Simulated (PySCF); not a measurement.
# doublet C3H3N+ at 5 levels

Wanted: a comparison of 5 runs (U-wB97M-V/6-311+G**, U-wB97X/6-311+G**, UB2PLYP/6-311+G**, UCAM-B3LYP/6-311+G**, UPBE0/6-311+G**) of doublet C3H3N+. 

Program for the calculation: PySCF 2.14.0.

1 further run of the same task is left out (set aside as unsound or not needed).

## (1) The molecule

C3H3N+ has 7 atoms, charge +1, and is taken as a doublet. SMILES of the parent species: `C=CC#N`. Geometry: relaxed at PBE0-D4/def2-TZVP. That shape belongs to the parent species and isn't relaxed for this state.

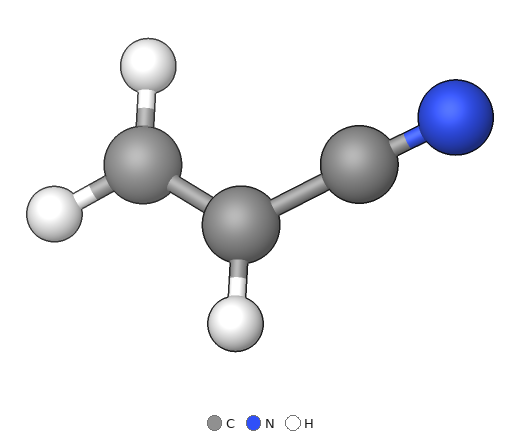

The structure, seen from a chosen angle (carbon grey, nitrogen blue, hydrogen white).

## (2) A single-point energy at U-wB97M-V/6-311+G(d,p) (run 1)

Contents of calc.py:

```python
from pyscf import gto, dft

mol = gto.M(
    atom='''
C     -0.540840     0.829550    -0.350560
C      0.371580     0.105220     0.289410
C      0.413320    -1.315880     0.218830
N      0.465120    -2.465750     0.175380
H     -1.304630     0.366690    -0.963300
H     -0.540500     1.909410    -0.272510
H      1.135950     0.570750     0.902750
''',
    verbose=3,
    charge=1,
    max_memory=1860,
    basis='6-311+g**',
    spin=1,
)

myscf = dft.UKS(mol, xc='wb97m-v')
myscf.conv_tol = 1e-10
myscf.nlcgrids.level = 1
myscf.grids.level = 5
myscf.kernel()
if not myscf.converged:
    myscf = myscf.newton().run(myscf.mo_coeff, myscf.mo_occ)

e_tot = myscf.e_tot
print(f'total energy: {e_tot:.8f} hartree')
```

Started as:

```bash
$ OMP_NUM_THREADS=1 python calc.py
```

Output:

```text
converged SCF energy = -170.411620701304  <S^2> = 0.7754547  2S+1 = 2.0252947
total energy: -170.41162070 hartree
```

It took 2.8 min on 1 thread of Arm Neoverse V2, shared host; peak memory 0.62 GiB.

## (3) The energy at U-wB97X/6-311+G(d,p) (run 2)

Contents of job.py:

```python
from pyscf import gto, dft

molecule = gto.M(
    atom='''
C     -1.022039     1.567622    -0.662462
C      0.702184     0.198837     0.546906
C      0.781062    -2.486653     0.413529
N      0.878949    -4.659592     0.331420
H     -2.465393     0.692944    -1.820373
H     -1.021397     3.608262    -0.514969
H      2.146634     1.078561     1.705950
''',
    basis='6-311+g**',
    charge=1,
    spin=1,
    unit='bohr',
    max_memory=1860,
    verbose=3,
)

myscf = dft.UKS(molecule, xc='wb97x')
myscf.grids.level = 5
myscf.conv_tol = 1e-10
myscf.kernel()
if not myscf.converged:
    myscf = myscf.newton().run(myscf.mo_coeff, myscf.mo_occ)

etot = myscf.e_tot
print('Final energy', etot)
```

Started as:

```bash
$ OMP_NUM_THREADS=1 python job.py
```

Output:

```text
WARN: HOMO -0.309833199270393 >= LUMO -0.309833199270386

converged SCF energy = -170.425275700324  <S^2> = 0.78207371  2S+1 = 2.0318206
Final energy -170.4252757003237
```

It took 61 s on 1 thread of Arm Neoverse V2, shared host; peak memory 0.56 GiB.

Run 3 isn't shown in full; the table further down has it.

## (4) The energy at UCAM-B3LYP/6-311+G(d,p) (run 4)

Contents of calc.py:

```python
from pyscf import gto, dft

molecule = gto.Mole()
molecule.atom = '''
C     -0.540840     0.829550    -0.350560
C      0.371580     0.105220     0.289410
C      0.413320    -1.315880     0.218830
N      0.465120    -2.465750     0.175380
H     -1.304630     0.366690    -0.963300
H     -0.540500     1.909410    -0.272510
H      1.135950     0.570750     0.902750
'''
molecule.max_memory = 1860
molecule.spin = 1
molecule.verbose = 3
molecule.basis = '6-311+g**'
molecule.charge = 1
molecule.build()

calc0 = dft.UKS(molecule)
calc0.xc = 'cam-b3lyp'
calc0.grids.level = 5
calc0.conv_tol = 1e-10
calc0.kernel()
if not calc0.converged:
    calc0 = calc0.newton().run(calc0.mo_coeff, calc0.mo_occ)

e_tot = calc0.e_tot
print('Final energy', e_tot)
```

Started as:

```bash
$ OMP_NUM_THREADS=1 python calc.py
```

Output:

```text
WARN: HOMO -0.314720288243841 >= LUMO -0.314720288243834

converged SCF energy = -170.385890957058  <S^2> = 0.77612637  2S+1 = 2.0259579
Final energy -170.38589095705774
```

Run time: 59 s. Hardware: 1 thread of Arm Neoverse V2, shared host; peak memory 0.55 GiB.

## (5) A single-point energy at UPBE0/6-311+G(d,p) (run 5)

Contents of input.xyz:

```xyz
7

C     -0.540840     0.829550    -0.350560
C      0.371580     0.105220     0.289410
C      0.413320    -1.315880     0.218830
N      0.465120    -2.465750     0.175380
H     -1.304630     0.366690    -0.963300
H     -0.540500     1.909410    -0.272510
H      1.135950     0.570750     0.902750
```

Contents of job.py:

```python
from pyscf import gto, dft

molecule = gto.M(
    atom='input.xyz',
    basis='6-311+g**',
    max_memory=1860,
    charge=1,
    verbose=3,
    spin=1,
)

myscf = dft.UKS(molecule, xc='pbe0')
myscf.grids.level = 5
myscf.conv_tol = 1e-10
myscf.kernel()
if not myscf.converged:
    myscf = myscf.newton().run(myscf.mo_coeff, myscf.mo_occ)

etot = myscf.e_tot
print('Final energy', etot)
```

Started as:

```bash
$ OMP_NUM_THREADS=1 python job.py
```

Output:

```text
WARN: HOMO -0.319921525571701 >= LUMO -0.319921525571708

converged SCF energy = -170.269448333641  <S^2> = 0.76985786  2S+1 = 2.0197602
Final energy -170.26944833364067
```

Run time: 44 s. Hardware: 1 thread of Arm Neoverse V2, shared host; peak memory 0.56 GiB.

## (6) Overview of the runs

| run | level | nlc grid | frozen core orbitals | energy (Eh) | HOMO energy (eV) | LUMO energy (eV) | ⟨S²⟩ | wall time |
| --- | --- | --- | --- | --- | --- | --- | --- | --- |
| 1 | U-wB97M-V/6-311+G** | 1 | – | -170.411621 | -18.59 | -11.02 | 0.775 | 2.8 min |
| 2 | U-wB97X/6-311+G** | – | – | -170.425276 | -18.86 | -10.94 | 0.782 | 61 s |
| 3 | UB2PLYP/6-311+G** | – | 4 | -170.311846 | -17.60 | -11.43 | 0.799 | 47 s |
| 4 | UCAM-B3LYP/6-311+G** | – | – | -170.385891 | -17.85 | -11.99 | 0.776 | 59 s |
| 5 | UPBE0/6-311+G** | – | – | -170.269448 | -16.57 | -13.08 | 0.770 | 44 s |

## (7) Summary of results

| quantity | value |
| --- | --- |
| run 5: total energy | -170.26945 Eh |
| run 5: HOMO energy (highest over α and β) | -16.57 eV |
| run 5: LUMO energy (lowest over α and β) | -13.08 eV |
| run 5: ⟨S²⟩ | 0.770 |

What this shows: Totals of different functionals can't be ranked against each other. All runs together took 6.3 min, the longest 2.8 min.
